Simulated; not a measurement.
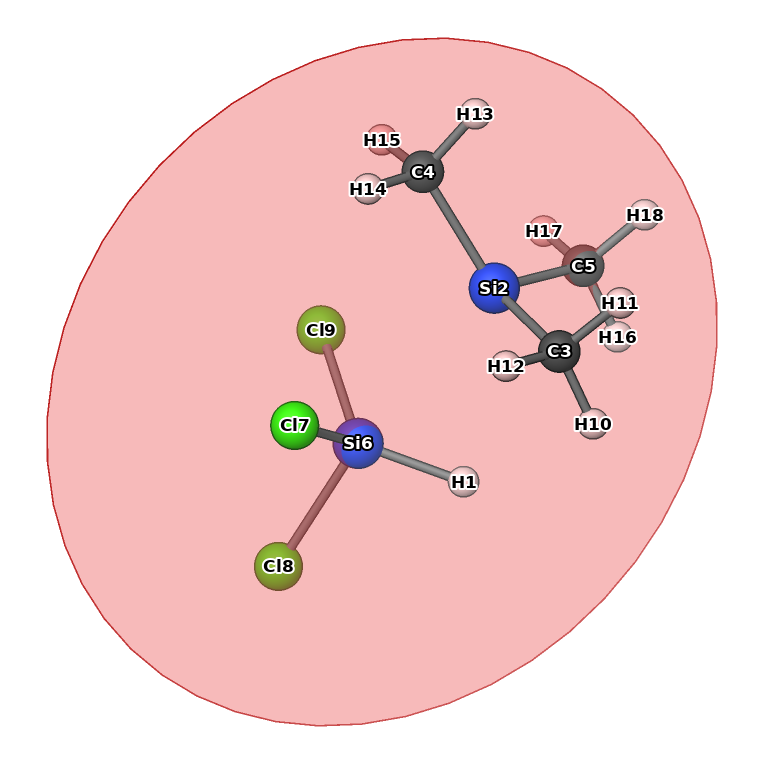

A disc through the centre of mass is drawn in. Atoms fade into the background with distance from the viewer. The species is neutral and a spin doublet. The geometry was computed by an optimisation with PBE0-D4/def2-TZVP.

Q: Is the plane of the disc a mirror plane of the structure?

A: No. The point group is Cs, with 1 mirror plane, and this plane isn't one of its mirror planes.

The PBE0-D4/def2-TZVP run behind this (18 atoms in its input) took 2.2 min on one NVIDIA H100 GPU, with 11 threads of AMD EPYC 7R13. The host was shared with other jobs. The program was a development build.
